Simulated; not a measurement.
**Molecular dynamics of Ge$_{2}$SiNH$_{11}$O (part 1 of 3)**

System: Ge$_{2}$SiNH$_{11}$O.
Method: RKS PBE/def2-SVP.

It belongs to a series of runs on one base structure; here: dynamics from the highest image of the converged band. Figures and captions count atoms from 1; the log counts them from 0 in places.

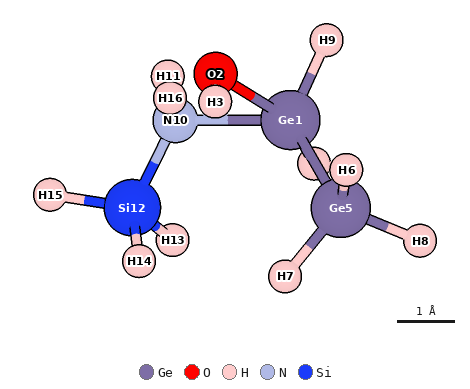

The starting structure (ball-and-stick view, seen at a tilt; atoms are numbered from 1 in the order of the input). Sticks mark near contacts.

Summary:

- outcome: finished
- mean temperature over the second half: 191 K
- trajectory: 200 steps, 100 fs
- ensemble: nve
- temperature in the input: 100.0 K
- time step: 0.5 fs
- potential energy (last step): −124585.0864 eV
- mean-field energy (last step): −124585.0864 eV
- largest force (length of the vector) (last step): 1.060 eV/Å
- hardware: 4 threads of AMD EPYC (Zen 5), 32 GiB of memory available, shared host
- wall time: 3.5 min (CPU time 13 min)
- peak memory: 0.28 GiB

Remarks:

So short a trajectory is not equilibrated.

Input file:
```yaml
crystal:
  periodic: [false, false, false]
  atoms:
    - { symbol: Ge, position_ang: [0.045464, 0.640851, -0.299784] }
    - { symbol: O, position_ang: [-0.500405, 0.453177, 1.759881] }
    - { symbol: H, position_ang: [-1.427232, 0.688578, 1.955315] }
    - { symbol: H, position_ang: [0.758355, 1.274957, -1.583181] }
    - { symbol: Ge, position_ang: [-2.314254, 1.05875, -0.84367] }
    - { symbol: H, position_ang: [-3.272129, 0.202013, 0.032216] }
    - { symbol: H, position_ang: [-2.640474, 2.551329, -0.543176] }
    - { symbol: H, position_ang: [-2.634782, 0.806058, -2.343994] }
    - { symbol: H, position_ang: [0.592341, -0.810925, -0.270163] }
    - { symbol: "N", position_ang: [1.192584, 1.909988, 0.952449] }
    - { symbol: H, position_ang: [2.128668, 1.494011, 1.069014] }
    - { symbol: Si, position_ang: [1.22744, 3.66578, 0.629058] }
    - { symbol: H, position_ang: [1.811243, 3.950173, -0.725629] }
    - { symbol: H, position_ang: [-0.197297, 4.133587, 0.6842] }
    - { symbol: H, position_ang: [2.043195, 4.367597, 1.679298] }
    - { symbol: H, position_ang: [0.427986, 1.437878, 1.718566] }
basis:
  gaussian: { orbitals: def2-SVP }
hamiltonian:
  xc: pbe
md:
  timestep: 0.5
  n_steps: 200
  ensemble: nve
  temperature: 100.0
  initial_velocities: maxwell_boltzmann
  seed: 2103
```

Run as:
```bash
dft run input.yaml --threads 4 --pin off --max-ram 5120MiB --backend cpu --events-out ev --progress --plain --runs-dir out
```

Log:
```
Engine: dft, x86_64-unknown-linux-gnu
Functional definition: PBE
  parameter kappa = 0.804
  parameter beta = 0.06672455060314922
  exchange = pbe_x(kappa = kappa, mu = beta*pi^2/3)
  correlation = pbe_c(beta = beta)
1851 factors; their error is unknown
mean field evaluation 1: about -124573.5540 eV, gradient 7.9e1 eV
mean field evaluation 2: about -124450.4789 eV, gradient 2.1e2 eV
mean field evaluation 4: about -124583.7847 eV, gradient 2.3e1 eV
mean field evaluation 8: about -124584.8696 eV, gradient 2.5e-1 eV
mean field evaluation 16: about -124584.7465 eV, gradient 1.7e-3 eV
mean field -124584.74651075 eV, -4578.4049876959 hartree, gradient 7.3e-5 eV, S^2 0.000000; 0 other end points of the search recorded, 0 dependent functions left out
the calculation of the forces begins
reference -124584.74655883 eV, -4578.4049894627 hartree; 52, 52 occupied and 113, 113 virtual orbitals, 1851 factors
md step     0: t =     0.00 fs  T =   100.0 K  F+E_penalty+E_count = -124584.74651075 eV  E_kin = 0.180964 eV  conserved = -124584.56554675 eV  (29 SCF iters)
these checks for a lower state are left out or cut short: starts, cluster_reference, orbital_swaps, neighbouring_geometries, increment
1851 factors; their error is unknown
mean field -124584.74411137 eV, -4578.4048995203 hartree, gradient 1.1e-5 eV, S^2 0.000000; 0 other end points of the search recorded, 0 dependent functions left out
the calculation of the forces begins
reference -124584.74415940 eV, -4578.4049012855 hartree; 52, 52 occupied and 113, 113 virtual orbitals, 1851 factors
md step     1: t =     0.50 fs  T =    98.7 K  F+E_penalty+E_count = -124584.74411137 eV  E_kin = 0.178596 eV  conserved = -124584.56551566 eV  (32 SCF iters)
[... from here on the SCF iterations and repeated set-up lines of each step are left out, up to the last step ...]
md step     2: t =     1.00 fs  T =    95.1 K  F+E_penalty+E_count = -124584.73749511 eV  E_kin = 0.172067 eV  conserved = -124584.56542788 eV  (32 SCF iters)
md step     3: t =     1.50 fs  T =    89.9 K  F+E_penalty+E_count = -124584.72804208 eV  E_kin = 0.162731 eV  conserved = -124584.56531111 eV  (32 SCF iters)
md step     4: t =     2.00 fs  T =    84.2 K  F+E_penalty+E_count = -124584.71757891 eV  E_kin = 0.152375 eV  conserved = -124584.56520361 eV  (32 SCF iters)
md step     5: t =     2.50 fs  T =    78.8 K  F+E_penalty+E_count = -124584.70778668 eV  E_kin = 0.142649 eV  conserved = -124584.56513773 eV  (32 SCF iters)
md step     6: t =     3.00 fs  T =    74.4 K  F+E_penalty+E_count = -124584.69969970 eV  E_kin = 0.134573 eV  conserved = -124584.56512631 eV  (32 SCF iters)
md step     7: t =     3.50 fs  T =    70.9 K  F+E_penalty+E_count = -124584.69350747 eV  E_kin = 0.128349 eV  conserved = -124584.56515826 eV  (32 SCF iters)
md step     8: t =     4.00 fs  T =    68.3 K  F+E_penalty+E_count = -124584.68872199 eV  E_kin = 0.123515 eV  conserved = -124584.56520701 eV  (32 SCF iters)
md step     9: t =     4.50 fs  T =    65.9 K  F+E_penalty+E_count = -124584.68458611 eV  E_kin = 0.119341 eV  conserved = -124584.56524527 eV  (32 SCF iters)
md step    10: t =     5.00 fs  T =    63.7 K  F+E_penalty+E_count = -124584.68049855 eV  E_kin = 0.115242 eV  conserved = -124584.56525691 eV  (33 SCF iters)
md step    11: t =     5.50 fs  T =    61.3 K  F+E_penalty+E_count = -124584.67626373 eV  E_kin = 0.111021 eV  conserved = -124584.56524274 eV  (33 SCF iters)
md step    12: t =     6.00 fs  T =    59.1 K  F+E_penalty+E_count = -124584.67208571 eV  E_kin = 0.106869 eV  conserved = -124584.56521673 eV  (32 SCF iters)
md step    13: t =     6.50 fs  T =    57.0 K  F+E_penalty+E_count = -124584.66835560 eV  E_kin = 0.103158 eV  conserved = -124584.56519772 eV  (33 SCF iters)
md step    14: t =     7.00 fs  T =    55.3 K  F+E_penalty+E_count = -124584.66536069 eV  E_kin = 0.100161 eV  conserved = -124584.56519990 eV  (33 SCF iters)
md step    15: t =     7.50 fs  T =    54.1 K  F+E_penalty+E_count = -124584.66306147 eV  E_kin = 0.097835 eV  conserved = -124584.56522677 eV  (33 SCF iters)
md step    16: t =     8.00 fs  T =    52.9 K  F+E_penalty+E_count = -124584.66103724 eV  E_kin = 0.095767 eV  conserved = -124584.56527068 eV  (33 SCF iters)
md step    17: t =     8.50 fs  T =    51.6 K  F+E_penalty+E_count = -124584.65861699 eV  E_kin = 0.093305 eV  conserved = -124584.56531210 eV  (30 SCF iters)
md step    18: t =     9.00 fs  T =    49.6 K  F+E_penalty+E_count = -124584.65515670 eV  E_kin = 0.089823 eV  conserved = -124584.56533360 eV  (32 SCF iters)
md step    19: t =     9.50 fs  T =    47.0 K  F+E_penalty+E_count = -124584.65033597 eV  E_kin = 0.085016 eV  conserved = -124584.56531996 eV  (32 SCF iters)
md step    20: t =    10.00 fs  T =    43.7 K  F+E_penalty+E_count = -124584.64438947 eV  E_kin = 0.079121 eV  conserved = -124584.56526860 eV  (32 SCF iters)
md step    21: t =    10.50 fs  T =    40.3 K  F+E_penalty+E_count = -124584.63815735 eV  E_kin = 0.072969 eV  conserved = -124584.56518786 eV  (32 SCF iters)
md step    22: t =    11.00 fs  T =    37.5 K  F+E_penalty+E_count = -124584.63292029 eV  E_kin = 0.067817 eV  conserved = -124584.56510292 eV  (33 SCF iters)
md step    23: t =    11.50 fs  T =    35.9 K  F+E_penalty+E_count = -124584.63001153 eV  E_kin = 0.064967 eV  conserved = -124584.56504470 eV  (25 SCF iters)
md step    24: t =    12.00 fs  T =    36.1 K  F+E_penalty+E_count = -124584.63033779 eV  E_kin = 0.065300 eV  conserved = -124584.56503776 eV  (25 SCF iters)
md step    25: t =    12.50 fs  T =    38.1 K  F+E_penalty+E_count = -124584.63400339 eV  E_kin = 0.068916 eV  conserved = -124584.56508763 eV  (25 SCF iters)
md step    26: t =    13.00 fs  T =    41.5 K  F+E_penalty+E_count = -124584.64022950 eV  E_kin = 0.075053 eV  conserved = -124584.56517649 eV  (25 SCF iters)
md step    27: t =    13.50 fs  T =    45.5 K  F+E_penalty+E_count = -124584.64762925 eV  E_kin = 0.082358 eV  conserved = -124584.56527162 eV  (33 SCF iters)
md step    28: t =    14.00 fs  T =    49.4 K  F+E_penalty+E_count = -124584.65471184 eV  E_kin = 0.089371 eV  conserved = -124584.56534122 eV  (32 SCF iters)
md step    29: t =    14.50 fs  T =    52.5 K  F+E_penalty+E_count = -124584.66037533 eV  E_kin = 0.095007 eV  conserved = -124584.56536839 eV  (32 SCF iters)
md step    30: t =    15.00 fs  T =    54.6 K  F+E_penalty+E_count = -124584.66417309 eV  E_kin = 0.098819 eV  conserved = -124584.56535398 eV  (32 SCF iters)
md step    31: t =    15.50 fs  T =    55.8 K  F+E_penalty+E_count = -124584.66629143 eV  E_kin = 0.100974 eV  conserved = -124584.56531764 eV  (33 SCF iters)
md step    32: t =    16.00 fs  T =    56.4 K  F+E_penalty+E_count = -124584.66729100 eV  E_kin = 0.102014 eV  conserved = -124584.56527738 eV  (32 SCF iters)
md step    33: t =    16.50 fs  T =    56.7 K  F+E_penalty+E_count = -124584.66780176 eV  E_kin = 0.102555 eV  conserved = -124584.56524707 eV  (32 SCF iters)
md step    34: t =    17.00 fs  T =    56.9 K  F+E_penalty+E_count = -124584.66828960 eV  E_kin = 0.103055 eV  conserved = -124584.56523473 eV  (32 SCF iters)
md step    35: t =    17.50 fs  T =    57.3 K  F+E_penalty+E_count = -124584.66895228 eV  E_kin = 0.103715 eV  conserved = -124584.56523753 eV  (32 SCF iters)
md step    36: t =    18.00 fs  T =    57.7 K  F+E_penalty+E_count = -124584.66974846 eV  E_kin = 0.104499 eV  conserved = -124584.56524933 eV  (32 SCF iters)
md step    37: t =    18.50 fs  T =    58.2 K  F+E_penalty+E_count = -124584.67049457 eV  E_kin = 0.105232 eV  conserved = -124584.56526265 eV  (31 SCF iters)
md step    38: t =    19.00 fs  T =    58.4 K  F+E_penalty+E_count = -124584.67098899 eV  E_kin = 0.105719 eV  conserved = -124584.56526968 eV  (33 SCF iters)
md step    39: t =    19.50 fs  T =    58.5 K  F+E_penalty+E_count = -124584.67113298 eV  E_kin = 0.105868 eV  conserved = -124584.56526544 eV  (33 SCF iters)
md step    40: t =    20.00 fs  T =    58.4 K  F+E_penalty+E_count = -124584.67100953 eV  E_kin = 0.105760 eV  conserved = -124584.56524956 eV  (33 SCF iters)
md step    41: t =    20.50 fs  T =    58.4 K  F+E_penalty+E_count = -124584.67087859 eV  E_kin = 0.105649 eV  conserved = -124584.56522972 eV  (33 SCF iters)
md step    42: t =    21.00 fs  T =    58.5 K  F+E_penalty+E_count = -124584.67105173 eV  E_kin = 0.105832 eV  conserved = -124584.56521981 eV  (33 SCF iters)
md step    43: t =    21.50 fs  T =    58.8 K  F+E_penalty+E_count = -124584.67167497 eV  E_kin = 0.106442 eV  conserved = -124584.56523332 eV  (33 SCF iters)
md step    44: t =    22.00 fs  T =    59.3 K  F+E_penalty+E_count = -124584.67252730 eV  E_kin = 0.107254 eV  conserved = -124584.56527328 eV  (34 SCF iters)
md step    45: t =    22.50 fs  T =    59.5 K  F+E_penalty+E_count = -124584.67298021 eV  E_kin = 0.107653 eV  conserved = -124584.56532759 eV  (33 SCF iters)
md step    46: t =    23.00 fs  T =    59.0 K  F+E_penalty+E_count = -124584.67218971 eV  E_kin = 0.106815 eV  conserved = -124584.56537432 eV  (33 SCF iters)
md step    47: t =    23.50 fs  T =    57.5 K  F+E_penalty+E_count = -124584.66944375 eV  E_kin = 0.104054 eV  conserved = -124584.56538966 eV  (34 SCF iters)
md step    48: t =    24.00 fs  T =    54.8 K  F+E_penalty+E_count = -124584.66449751 eV  E_kin = 0.099132 eV  conserved = -124584.56536599 eV  (34 SCF iters)
md step    49: t =    24.50 fs  T =    51.1 K  F+E_penalty+E_count = -124584.65770622 eV  E_kin = 0.092395 eV  conserved = -124584.56531078 eV  (34 SCF iters)
md step    50: t =    25.00 fs  T =    46.8 K  F+E_penalty+E_count = -124584.64992385 eV  E_kin = 0.084682 eV  conserved = -124584.56524141 eV  (34 SCF iters)
md step    51: t =    25.50 fs  T =    42.6 K  F+E_penalty+E_count = -124584.64224260 eV  E_kin = 0.077067 eV  conserved = -124584.56517528 eV  (34 SCF iters)
md step    52: t =    26.00 fs  T =    39.0 K  F+E_penalty+E_count = -124584.63570976 eV  E_kin = 0.070584 eV  conserved = -124584.56512564 eV  (34 SCF iters)
md step    53: t =    26.50 fs  T =    36.5 K  F+E_penalty+E_count = -124584.63111258 eV  E_kin = 0.066013 eV  conserved = -124584.56509969 eV  (33 SCF iters)
md step    54: t =    27.00 fs  T =    35.2 K  F+E_penalty+E_count = -124584.62886210 eV  E_kin = 0.063763 eV  conserved = -124584.56509946 eV  (34 SCF iters)
md step    55: t =    27.50 fs  T =    35.3 K  F+E_penalty+E_count = -124584.62896204 eV  E_kin = 0.063839 eV  conserved = -124584.56512274 eV  (34 SCF iters)
md step    56: t =    28.00 fs  T =    36.4 K  F+E_penalty+E_count = -124584.63104667 eV  E_kin = 0.065884 eV  conserved = -124584.56516295 eV  (31 SCF iters)
md step    57: t =    28.50 fs  T =    38.3 K  F+E_penalty+E_count = -124584.63448764 eV  E_kin = 0.069277 eV  conserved = -124584.56521082 eV  (34 SCF iters)
md step    58: t =    29.00 fs  T =    40.5 K  F+E_penalty+E_count = -124584.63855808 eV  E_kin = 0.073307 eV  conserved = -124584.56525135 eV  (34 SCF iters)
md step    59: t =    29.50 fs  T =    42.8 K  F+E_penalty+E_count = -124584.64263986 eV  E_kin = 0.077365 eV  conserved = -124584.56527466 eV  (33 SCF iters)
md step    60: t =    30.00 fs  T =    44.8 K  F+E_penalty+E_count = -124584.64638157 eV  E_kin = 0.081104 eV  conserved = -124584.56527710 eV  (34 SCF iters)
md step    61: t =    30.50 fs  T =    46.7 K  F+E_penalty+E_count = -124584.64974424 eV  E_kin = 0.084478 eV  conserved = -124584.56526617 eV  (33 SCF iters)
md step    62: t =    31.00 fs  T =    48.4 K  F+E_penalty+E_count = -124584.65289087 eV  E_kin = 0.087635 eV  conserved = -124584.56525561 eV  (33 SCF iters)
md step    63: t =    31.50 fs  T =    50.1 K  F+E_penalty+E_count = -124584.65598264 eV  E_kin = 0.090726 eV  conserved = -124584.56525627 eV  (32 SCF iters)
md step    64: t =    32.00 fs  T =    51.8 K  F+E_penalty+E_count = -124584.65901263 eV  E_kin = 0.093743 eV  conserved = -124584.56526927 eV  (32 SCF iters)
md step    65: t =    32.50 fs  T =    53.3 K  F+E_penalty+E_count = -124584.66178574 eV  E_kin = 0.096501 eV  conserved = -124584.56528490 eV  (33 SCF iters)
md step    66: t =    33.00 fs  T =    54.6 K  F+E_penalty+E_count = -124584.66405405 eV  E_kin = 0.098762 eV  conserved = -124584.56529249 eV  (32 SCF iters)
md step    67: t =    33.50 fs  T =    55.5 K  F+E_penalty+E_count = -124584.66569329 eV  E_kin = 0.100409 eV  conserved = -124584.56528454 eV  (32 SCF iters)
md step    68: t =    34.00 fs  T =    56.1 K  F+E_penalty+E_count = -124584.66681206 eV  E_kin = 0.101549 eV  conserved = -124584.56526294 eV  (32 SCF iters)
md step    69: t =    34.50 fs  T =    56.6 K  F+E_penalty+E_count = -124584.66773206 eV  E_kin = 0.102497 eV  conserved = -124584.56523498 eV  (32 SCF iters)
md step    70: t =    35.00 fs  T =    57.3 K  F+E_penalty+E_count = -124584.66887867 eV  E_kin = 0.103670 eV  conserved = -124584.56520825 eV  (32 SCF iters)
md step    71: t =    35.50 fs  T =    58.3 K  F+E_penalty+E_count = -124584.67065097 eV  E_kin = 0.105459 eV  conserved = -124584.56519199 eV  (32 SCF iters)
md step    72: t =    36.00 fs  T =    59.7 K  F+E_penalty+E_count = -124584.67330013 eV  E_kin = 0.108110 eV  conserved = -124584.56519029 eV  (32 SCF iters)
md step    73: t =    36.50 fs  T =    61.7 K  F+E_penalty+E_count = -124584.67685060 eV  E_kin = 0.111645 eV  conserved = -124584.56520566 eV  (32 SCF iters)
md step    74: t =    37.00 fs  T =    64.0 K  F+E_penalty+E_count = -124584.68105593 eV  E_kin = 0.115819 eV  conserved = -124584.56523742 eV  (32 SCF iters)
md step    75: t =    37.50 fs  T =    66.4 K  F+E_penalty+E_count = -124584.68541058 eV  E_kin = 0.120130 eV  conserved = -124584.56528020 eV  (32 SCF iters)
md step    76: t =    38.00 fs  T =    68.5 K  F+E_penalty+E_count = -124584.68923900 eV  E_kin = 0.123916 eV  conserved = -124584.56532313 eV  (31 SCF iters)
md step    77: t =    38.50 fs  T =    69.9 K  F+E_penalty+E_count = -124584.69187087 eV  E_kin = 0.126518 eV  conserved = -124584.56535326 eV  (32 SCF iters)
md step    78: t =    39.00 fs  T =    70.5 K  F+E_penalty+E_count = -124584.69286121 eV  E_kin = 0.127506 eV  conserved = -124584.56535504 eV  (32 SCF iters)
md step    79: t =    39.50 fs  T =    70.1 K  F+E_penalty+E_count = -124584.69219657 eV  E_kin = 0.126872 eV  conserved = -124584.56532472 eV  (33 SCF iters)
md step    80: t =    40.00 fs  T =    69.1 K  F+E_penalty+E_count = -124584.69035972 eV  E_kin = 0.125089 eV  conserved = -124584.56527059 eV  (32 SCF iters)
md step    81: t =    40.50 fs  T =    68.0 K  F+E_penalty+E_count = -124584.68820204 eV  E_kin = 0.122990 eV  conserved = -124584.56521196 eV  (32 SCF iters)
md step    82: t =    41.00 fs  T =    67.1 K  F+E_penalty+E_count = -124584.68664303 eV  E_kin = 0.121472 eV  conserved = -124584.56517149 eV  (32 SCF iters)
md step    83: t =    41.50 fs  T =    67.0 K  F+E_penalty+E_count = -124584.68632529 eV  E_kin = 0.121162 eV  conserved = -124584.56516334 eV  (32 SCF iters)
md step    84: t =    42.00 fs  T =    67.5 K  F+E_penalty+E_count = -124584.68739576 eV  E_kin = 0.122210 eV  conserved = -124584.56518616 eV  (32 SCF iters)
md step    85: t =    42.50 fs  T =    68.7 K  F+E_penalty+E_count = -124584.68951723 eV  E_kin = 0.124291 eV  conserved = -124584.56522613 eV  (32 SCF iters)
md step    86: t =    43.00 fs  T =    70.1 K  F+E_penalty+E_count = -124584.69208122 eV  E_kin = 0.126817 eV  conserved = -124584.56526401 eV  (32 SCF iters)
md step    87: t =    43.50 fs  T =    71.4 K  F+E_penalty+E_count = -124584.69450319 eV  E_kin = 0.129218 eV  conserved = -124584.56528478 eV  (32 SCF iters)
md step    88: t =    44.00 fs  T =    72.5 K  F+E_penalty+E_count = -124584.69645966 eV  E_kin = 0.131177 eV  conserved = -124584.56528250 eV  (32 SCF iters)
md step    89: t =    44.50 fs  T =    73.3 K  F+E_penalty+E_count = -124584.69798455 eV  E_kin = 0.132723 eV  conserved = -124584.56526153 eV  (32 SCF iters)
md step    90: t =    45.00 fs  T =    74.1 K  F+E_penalty+E_count = -124584.69940766 eV  E_kin = 0.134175 eV  conserved = -124584.56523231 eV  (32 SCF iters)
md step    91: t =    45.50 fs  T =    75.1 K  F+E_penalty+E_count = -124584.70118445 eV  E_kin = 0.135974 eV  conserved = -124584.56521010 eV  (32 SCF iters)
md step    92: t =    46.00 fs  T =    76.5 K  F+E_penalty+E_count = -124584.70367676 eV  E_kin = 0.138473 eV  conserved = -124584.56520422 eV  (32 SCF iters)
md step    93: t =    46.50 fs  T =    78.3 K  F+E_penalty+E_count = -124584.70698507 eV  E_kin = 0.141766 eV  conserved = -124584.56521920 eV  (31 SCF iters)
md step    94: t =    47.00 fs  T =    80.5 K  F+E_penalty+E_count = -124584.71088001 eV  E_kin = 0.145630 eV  conserved = -124584.56525044 eV  (31 SCF iters)
md step    95: t =    47.50 fs  T =    82.7 K  F+E_penalty+E_count = -124584.71487752 eV  E_kin = 0.149593 eV  conserved = -124584.56528452 eV  (31 SCF iters)
md step    96: t =    48.00 fs  T =    84.6 K  F+E_penalty+E_count = -124584.71844797 eV  E_kin = 0.153143 eV  conserved = -124584.56530482 eV  (30 SCF iters)
md step    97: t =    48.50 fs  T =    86.2 K  F+E_penalty+E_count = -124584.72128996 eV  E_kin = 0.155995 eV  conserved = -124584.56529484 eV  (32 SCF iters)
md step    98: t =    49.00 fs  T =    87.5 K  F+E_penalty+E_count = -124584.72357248 eV  E_kin = 0.158322 eV  conserved = -124584.56525038 eV  (32 SCF iters)
md step    99: t =    49.50 fs  T =    88.9 K  F+E_penalty+E_count = -124584.72600218 eV  E_kin = 0.160819 eV  conserved = -124584.56518277 eV  (32 SCF iters)
md step   100: t =    50.00 fs  T =    90.9 K  F+E_penalty+E_count = -124584.72963840 eV  E_kin = 0.164520 eV  conserved = -124584.56511833 eV  (32 SCF iters)
md step   101: t =    50.50 fs  T =    94.2 K  F+E_penalty+E_count = -124584.73547848 eV  E_kin = 0.170390 eV  conserved = -124584.56508827 eV  (32 SCF iters)
md step   102: t =    51.00 fs  T =    98.8 K  F+E_penalty+E_count = -124584.74397966 eV  E_kin = 0.178867 eV  conserved = -124584.56511231 eV  (32 SCF iters)
md step   103: t =    51.50 fs  T =   104.8 K  F+E_penalty+E_count = -124584.75475998 eV  E_kin = 0.189573 eV  conserved = -124584.56518707 eV  (32 SCF iters)
```
